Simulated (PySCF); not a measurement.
# [Yb(H2O)3]3+: how settings move a single point

Which settings matter for [Yb(H2O)3]3+? Each run alters one on purpose. The structure is generated, not taken from experiment.

Computed with PySCF 2.14.0. Level: B3LYP, Yb lcecp-1-SVP with ECP59, O def2-SVP, H def2-SVP; scalar-relativistic core potentials, no spin–orbit coupling.

2 further runs of the same task are left out: 2 for a known fault of the program.

**1. Where the work starts**

10 atoms, charge 3, spin multiplicity 1.

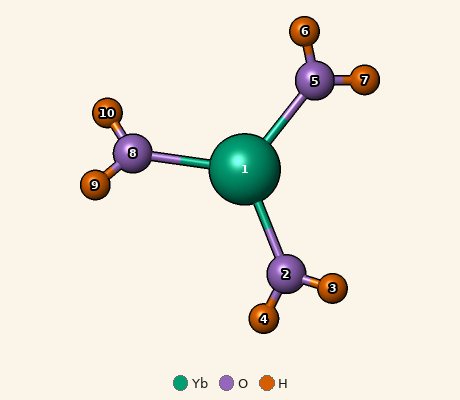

The structure; ytterbium teal, oxygen purple, hydrogen orange; atoms are numbered from 1 in the order of the file.

As a file:

```
Yb    0.0000    0.0000    0.0000
O     2.2060    0.0000    0.0000
H     2.8253    0.7329    0.2566
H     2.8253   -0.7329   -0.2566
O    -1.1030    1.9105    0.0000
H    -2.0473    2.0803    0.2566
H    -0.7779    2.8132   -0.2566
O    -1.1030   -1.9104    0.0000
H    -0.7780   -2.8132    0.2566
H    -2.0473   -2.0803   -0.2566
```

Formal oxidation states: Yb +3. Each metal's 13 4f electrons lie in its core potential, so multiplicities, spins and levels count the valence alone. An earlier session relaxed this geometry at B3LYP, Yb lcecp-1-SVP with ECP59, O def2-SVP, H def2-SVP (singlet, point group D3).

The sound run used a (50, 194) grid (finer on f atoms), a threshold of 1e-8 and at most 55 cycles, and ended at -267.448994 Eh.

**2. Altered run 1**

The input, run.py (the lines that set the calculation):

```python
mol = gto.M(atom='''
Yb     0.00000     0.00000     0.00000
O      2.20600    -0.00002     0.00000
H      2.82526     0.73287     0.25657
H      2.82525    -0.73290    -0.25657
O     -1.10298     1.91046     0.00000
H     -2.04731     2.08032     0.25657
H     -0.77791     2.81319    -0.25657
O     -1.10301    -1.91044     0.00000
H     -0.77795    -2.81318     0.25657
H     -2.04734    -2.08029    -0.25657''',
    basis={'Yb': 'lcecp-1-SVP', 'O': 'def2-SVP', 'H': 'def2-SVP'},
    ecp={'Yb': 'lcecp-1-SVP'},
    charge=3, spin=0)
mf = dft.RKS(mol, xc='B3LYP')
mf.grids.atom_grid = (99, 590)  # f atoms: unpruned, at least (60, 302)
mf = mf.density_fit()  # fitting sets: Yb AutoAux, O def2-universal-JKFIT, H def2-universal-JKFIT
mf.conv_tol = 1e-08; mf.max_cycle = 55
mf.kernel(dm0)  # dm0: free metal ions and neutral atoms
```

Started as:

```console
OMP_NUM_THREADS=2 python run.py
```

Standard output:

```text
init E= -258.405958125688
  HOMO = -1.34655009843262  LUMO = -0.741025166259168  gap/eV = 16.47717
cycle= 1 E= -265.539792987149  delta_E= -7.13  |g|= 3.22  |ddm|= 3.38
  HOMO = -0.647794066437102  LUMO = -0.554147612271495  gap/eV = 2.54825
cycle= 2 E= -256.177482075966  delta_E= 9.36  |g|= 6.03  |ddm|= 6.23
  HOMO = -0.9303655593669  LUMO = -0.523947199029688  gap/eV = 11.05921
cycle= 3 E= -267.286765513275  delta_E= -11.1  |g|= 0.727  |ddm|= 5.68
  HOMO = -0.94669758205  LUMO = -0.666280023615456  gap/eV = 7.63055
cycle= 4 E= -267.440183206788  delta_E= -0.153  |g|= 0.215  |ddm|= 1.12
  HOMO = -0.927924131550913  LUMO = -0.651714701591729  gap/eV = 7.51604
cycle= 5 E= -267.448850623771  delta_E= -0.00867  |g|= 0.0275  |ddm|= 0.135
  HOMO = -0.927403703994276  LUMO = -0.651568123825491  gap/eV = 7.50587
cycle= 6 E= -267.449001094501  delta_E= -0.00015  |g|= 0.00339  |ddm|= 0.0176
  HOMO = -0.927480457705808  LUMO = -0.651833873773171  gap/eV = 7.50073
cycle= 7 E= -267.449003563843  delta_E= -2.47e-06  |g|= 0.000522  |ddm|= 0.0038
  HOMO = -0.927430362900654  LUMO = -0.651830222744369  gap/eV = 7.49946
cycle= 8 E= -267.449003620734  delta_E= -5.69e-08  |g|= 3.4e-05  |ddm|= 0.000404
  HOMO = -0.927431254227819  LUMO = -0.651825977451242  gap/eV = 7.49960
cycle= 9 E= -267.449003620972  delta_E= -2.38e-10  |g|= 1.14e-05  |ddm|= 2.8e-05
  HOMO = -0.927432863532101  LUMO = -0.651825094450359  gap/eV = 7.49967
Extra cycle  E= -267.449003620934  delta_E= 3.8e-11  |g|= 1.83e-05  |ddm|= 1.84e-05
converged SCF energy = -267.449003620934
```

It took 10 s on 2 threads of Arm Neoverse V2, shared host.

Changed: the integration grid, to (99, 590). It converges in 9 cycles, at the sound run's energy within 0.001 eV, with a largest force component of 0.00 eV/Å. The result survives the change.

**3. Altered run 2**

Edit run.py (the lines that set the calculation) of step 2 so:

```diff
@@ -13,7 +13,7 @@
     ecp={'Yb': 'lcecp-1-SVP'},
-    charge=3, spin=0)
-mf = dft.RKS(mol, xc='B3LYP')
-mf.grids.atom_grid = (99, 590)  # f atoms: unpruned, at least (60, 302)
+    charge=3, spin=8)
+mf = dft.UKS(mol, xc='B3LYP')
+mf.grids.atom_grid = (50, 194)  # f atoms: unpruned, at least (60, 302)
 mf = mf.density_fit()  # fitting sets: Yb AutoAux, O def2-universal-JKFIT, H def2-universal-JKFIT
-mf.conv_tol = 1e-08; mf.max_cycle = 55
+mf.conv_tol = 1e-08; mf.max_cycle = 66
 mf.kernel(dm0)  # dm0: free metal ions and neutral atoms
```

Started as:

```console
OMP_NUM_THREADS=2 python run.py
```

Standard output:

```text
init E= -259.041834512584
cycle= 1 E= -265.150278222376  delta_E= -6.11  |g|= 1.24  |ddm|= 3.21
cycle= 2 E= -263.491970006293  delta_E= 1.66  |g|= 1.77  |ddm|= 5.59
cycle= 3 E= -263.736101254446  delta_E= -0.244  |g|= 1.55  |ddm|= 5.69
cycle= 4 E= -265.663984670271  delta_E= -1.93  |g|= 0.596  |ddm|= 3.04
cycle= 5 E= -265.775456794136  delta_E= -0.111  |g|= 0.443  |ddm|= 2.82
cycle= 6 E= -265.941905397121  delta_E= -0.166  |g|= 0.155  |ddm|= 1.51
cycle= 7 E= -265.968212405061  delta_E= -0.0263  |g|= 0.0511  |ddm|= 0.73
cycle= 8 E= -265.971132211382  delta_E= -0.00292  |g|= 0.0532  |ddm|= 0.246
cycle= 9 E= -265.973941389827  delta_E= -0.00281  |g|= 0.0383  |ddm|= 0.239
cycle= 10 E= -265.975491485785  delta_E= -0.00155  |g|= 0.0209  |ddm|= 0.194
cycle= 11 E= -265.976039934082  delta_E= -0.000548  |g|= 0.00342  |ddm|= 0.131
cycle= 12 E= -265.976066602859  delta_E= -2.67e-05  |g|= 0.00114  |ddm|= 0.0266
cycle= 13 E= -265.976071057139  delta_E= -4.45e-06  |g|= 0.000761  |ddm|= 0.0112
cycle= 14 E= -265.976072306082  delta_E= -1.25e-06  |g|= 0.000365  |ddm|= 0.00516
cycle= 15 E= -265.976072856708  delta_E= -5.51e-07  |g|= 0.000141  |ddm|= 0.00459
cycle= 16 E= -265.976073003005  delta_E= -1.46e-07  |g|= 6.75e-05  |ddm|= 0.00308
cycle= 17 E= -265.976073011961  delta_E= -8.96e-09  |g|= 3.12e-05  |ddm|= 0.000485
Extra cycle  E= -265.976073014167  delta_E= -2.21e-09  |g|= 2.77e-05  |ddm|= 0.000292
converged SCF energy = -265.976073014167  <S^2> = 20.006776  2S+1 = 9.0015057
```

It took 7.7 s on 2 threads of Arm Neoverse V2, shared host.

Changed: the spin (8 unpaired electrons); the cycle limit is 66. It converges in 17 cycles, +40.080 eV from the sound run, with a largest force component of 9.84 eV/Å. The setting is unsound, so these numbers aren't the compound's.

**4. Altered run 3**

The input, run.py (the lines that set the calculation):

```python
mol = gto.M(atom='''
Yb     0.00000     0.00000     0.00000
O      2.07364    -0.00001     0.00000
H      2.65575     0.68889     0.24118
H      2.65574    -0.68893    -0.24118
O     -1.03681     1.79583     0.00000
H     -1.92447     1.95550     0.24118
H     -0.73124     2.64440    -0.24118
O     -1.03683    -1.79581     0.00000
H     -0.73127    -2.64439     0.24118
H     -1.92450    -1.95547    -0.24118''',
    basis={'Yb': 'lcecp-1-SVP', 'O': 'def2-SVP', 'H': 'def2-SVP'},
    ecp={'Yb': 'lcecp-1-SVP'},
    charge=3, spin=0)
mf = dft.RKS(mol, xc='B3LYP')
mf.grids.atom_grid = (50, 194)  # f atoms: unpruned, at least (60, 302)
mf = mf.density_fit()  # fitting sets: Yb AutoAux, O def2-universal-JKFIT, H def2-universal-JKFIT
mf.conv_tol = 1e-08; mf.max_cycle = 55
mf.kernel(dm0)  # dm0: free metal ions and neutral atoms
```

Started as:

```console
OMP_NUM_THREADS=2 python run.py
```

Standard output:

```text
init E= -258.621955783166
  HOMO = -1.39703245585711  LUMO = -0.756924678579659  gap/eV = 17.41822
cycle= 1 E= -265.615181813493  delta_E= -6.99  |g|= 3.18  |ddm|= 3.53
  HOMO = -0.643960373352089  LUMO = -0.59356958135989  gap/eV = 1.37120
cycle= 2 E= -258.886556442796  delta_E= 6.73  |g|= 5.55  |ddm|=  5.8
  HOMO = -0.97189352198999  LUMO = -0.536718121307938  gap/eV = 11.84173
cycle= 3 E= -267.284028364662  delta_E= -8.4  |g|= 0.676  |ddm|= 5.17
  HOMO = -0.981486398615299  LUMO = -0.667534334569215  gap/eV = 8.54307
cycle= 4 E= -267.408567588391  delta_E= -0.125  |g|= 0.175  |ddm|= 0.992
  HOMO = -0.965091232355998  LUMO = -0.651883275423199  gap/eV = 8.52282
cycle= 5 E= -267.414077060916  delta_E= -0.00551  |g|= 0.0193  |ddm|= 0.114
  HOMO = -0.964846337394059  LUMO = -0.65137832921565  gap/eV = 8.52990
cycle= 6 E= -267.414146323237  delta_E= -6.93e-05  |g|= 0.00217  |ddm|= 0.0116
  HOMO = -0.964964287501257  LUMO = -0.651606436430463  gap/eV = 8.52690
cycle= 7 E= -267.414147339437  delta_E= -1.02e-06  |g|= 0.000312  |ddm|= 0.00291
  HOMO = -0.964938470942671  LUMO = -0.651609685926395  gap/eV = 8.52611
cycle= 8 E= -267.414147359005  delta_E= -1.96e-08  |g|= 3.23e-05  |ddm|= 0.000231
  HOMO = -0.964938251111969  LUMO = -0.651608527464774  gap/eV = 8.52614
cycle= 9 E= -267.414147359091  delta_E= -8.63e-11  |g|= 2.42e-05  |ddm|= 3.24e-05
  HOMO = -0.964938796663165  LUMO = -0.651607672626884  gap/eV = 8.52617
Extra cycle  E= -267.414147358956  delta_E= 1.35e-10  |g|= 3.66e-05  |ddm|= 3.53e-05
converged SCF energy = -267.414147358956
```

Run time: 4 s. Hardware: 2 threads of Arm Neoverse V2, shared host.

Changed: the scale of all coordinates (0.94). It converges in 9 cycles, +0.948 eV from the sound run, with a largest force component of 3.20 eV/Å. The setting is unsound, so these numbers aren't the compound's.

**5. Altered run 4**

The input, run.py (the lines that set the calculation):

```python
mol = gto.M(atom='''
Yb     0.00000     0.00000     0.00000
O      2.20600    -0.00002     0.00000
H      2.82526     0.73287     0.25657
H      2.82525    -0.73290    -0.25657
O     -1.10298     1.91046     0.00000
H     -2.04731     2.08032     0.25657
H     -0.77791     2.81319    -0.25657
O     -1.10301    -1.91044     0.00000
H     -0.77795    -2.81318     0.25657
H     -2.04734    -2.08029    -0.25657''',
    basis={'Yb': 'lcecp-1-SVP', 'O': 'def2-SVP', 'H': 'def2-SVP'},
    ecp={'Yb': 'lcecp-1-SVP'},
    charge=3, spin=0)
mf = dft.RKS(mol, xc='B3LYP')
mf.grids.atom_grid = (50, 194)  # f atoms: unpruned, at least (60, 302)
mf = mf.density_fit()  # fitting sets: Yb AutoAux, O def2-universal-JKFIT, H def2-universal-JKFIT
mf.conv_tol = 1e-08; mf.max_cycle = 55
mf.kernel(dm0)  # dm0: smeared density
```

Started as:

```console
OMP_NUM_THREADS=2 python run.py
```

Standard output:

```text
init E= -267.435808205235
  HOMO = -0.928310482595857  LUMO = -0.650191258166895  gap/eV = 7.56801
cycle= 1 E= -267.448901573694  delta_E= -0.0131  |g|= 0.0188  |ddm|= 0.0389
  HOMO = -0.924839342774368  LUMO = -0.653684488299493  gap/eV = 7.37850
cycle= 2 E= -267.448809141349  delta_E= 9.24e-05  |g|= 0.0307  |ddm|= 0.041
  HOMO = -0.927543531329843  LUMO = -0.652461744553541  gap/eV = 7.48536
cycle= 3 E= -267.448993094157  delta_E= -0.000184  |g|= 0.00189  |ddm|= 0.0197
  HOMO = -0.927397023989673  LUMO = -0.651848495279935  gap/eV = 7.49806
cycle= 4 E= -267.448994189774  delta_E= -1.1e-06  |g|= 0.000292  |ddm|= 0.00283
  HOMO = -0.927427660147135  LUMO = -0.651827672812992  gap/eV = 7.49946
cycle= 5 E= -267.448994204961  delta_E= -1.52e-08  |g|= 2.64e-05  |ddm|= 0.000172
  HOMO = -0.92743017774163  LUMO = -0.651826646360078  gap/eV = 7.49955
cycle= 6 E= -267.448994205083  delta_E= -1.22e-10  |g|= 3.43e-06  |ddm|= 1.62e-05
  HOMO = -0.927430719377654  LUMO = -0.651826131245944  gap/eV = 7.49958
Extra cycle  E= -267.44899420508  delta_E= 2.84e-12  |g|= 4.99e-06  |ddm|= 6.01e-06
converged SCF energy = -267.44899420508
```

Run time: 3.5 s. Hardware: 2 threads of Arm Neoverse V2, shared host.

Changed: the starting guess (smeared density). It converges in 6 cycles, at the sound run's energy within 0.001 eV, with a largest force component of 0.01 eV/Å. The result survives the change.

**6. Altered run 5**

Edit run.py (the lines that set the calculation) of step 5 so:

```diff
@@ -17,3 +17,3 @@
 mf = mf.density_fit()  # fitting sets: Yb AutoAux, O def2-universal-JKFIT, H def2-universal-JKFIT
-mf.conv_tol = 1e-08; mf.max_cycle = 55
-mf.kernel(dm0)  # dm0: smeared density
+mf.conv_tol = 1e-08; mf.max_cycle = 58
+mf.kernel(dm0)  # dm0: core Hamiltonian
```

Started as:

```console
OMP_NUM_THREADS=2 python run.py
```

Standard output:

```text
init E= -245.634768741583
cycle= 1 E= -241.043241508158  delta_E= 4.59  |g|= 6.31  |ddm|= 12.9
cycle= 2 E= -232.978697147948  delta_E= 8.06  |g|= 7.92  |ddm|= 12.2
  HOMO = -1.40852891504412  LUMO = -1.11402955336774  gap/eV = 8.01374
cycle= 3 E= -265.003643279906  delta_E=  -32  |g|= 3.55  |ddm|= 8.28
  HOMO = -1.04397155269997  LUMO = -0.677524102518518  gap/eV = 9.97154
cycle= 4 E= -266.339389845579  delta_E= -1.34  |g|= 2.31  |ddm|= 2.37
  HOMO = -1.13811447436946  LUMO = -0.593928916314205  gap/eV = 14.80804
cycle= 5 E= -266.791336910797  delta_E= -0.452  |g|=  1.8  |ddm|=  0.8
  HOMO = -0.935015509218665  LUMO = -0.607640320047743  gap/eV = 8.90833
cycle= 6 E= -267.072907652747  delta_E= -0.282  |g|= 1.39  |ddm|= 0.761
  HOMO = -0.932032589589755  LUMO = -0.674932228731552  gap/eV = 6.99606
cycle= 7 E= -267.439442339329  delta_E= -0.367  |g|= 0.225  |ddm|= 0.959
  HOMO = -0.929049094386802  LUMO = -0.653214122509297  gap/eV = 7.50585
cycle= 8 E= -267.448682585781  delta_E= -0.00924  |g|= 0.041  |ddm|= 0.139
  HOMO = -0.927084818269958  LUMO = -0.651459756778426  gap/eV = 7.50014
cycle= 9 E= -267.448862897566  delta_E= -0.00018  |g|= 0.0267  |ddm|= 0.037
  HOMO = -0.927474699272107  LUMO = -0.651555030569654  gap/eV = 7.50816
cycle= 10 E= -267.44899001386  delta_E= -0.000127  |g|= 0.00451  |ddm|= 0.0172
  HOMO = -0.927400181163195  LUMO = -0.651837267191361  gap/eV = 7.49845
cycle= 11 E= -267.448994167299  delta_E= -4.15e-06  |g|= 0.000416  |ddm|= 0.00379
  HOMO = -0.927431897336439  LUMO = -0.651831334986657  gap/eV = 7.49947
cycle= 12 E= -267.448994204407  delta_E= -3.71e-08  |g|= 5.23e-05  |ddm|= 0.000367
  HOMO = -0.927430221206421  LUMO = -0.651825503427009  gap/eV = 7.49959
cycle= 13 E= -267.448994205074  delta_E= -6.67e-10  |g|= 5.08e-06  |ddm|= 5.91e-05
  HOMO = -0.927430254800442  LUMO = -0.651826883608646  gap/eV = 7.49955
Extra cycle  E= -267.448994205082  delta_E= -8.3e-12  |g|= 4.03e-06  |ddm|= 1.05e-05
converged SCF energy = -267.448994205082
```

Wall time 4.2 s (2 threads of Arm Neoverse V2, shared host).

Changed: the starting guess (bare core Hamiltonian); the cycle limit is 58. It converges in 13 cycles, at the sound run's energy within 0.001 eV, with a largest force component of 0.01 eV/Å. The result survives the change.

**7. Results**

| run | changed | ending | energy change (eV) | cycles | time | usable |
| --- | --- | --- | --- | --- | --- | --- |
| 1 | the integration grid | converged | 0.000 | 9 | 10 s | yes |
| 2 | the spin | converged | +40.080 | 17 | 7.7 s | no |
| 3 | the scale of all coordinates | converged | +0.948 | 9 | 4 s | no |
| 4 | the starting guess | converged | 0.000 | 6 | 3.5 s | yes |
| 5 | the starting guess | converged | 0.000 | 13 | 4.2 s | yes |

3 of 5 altered runs give a usable result. 2 ended normally with numbers unfit to quote.
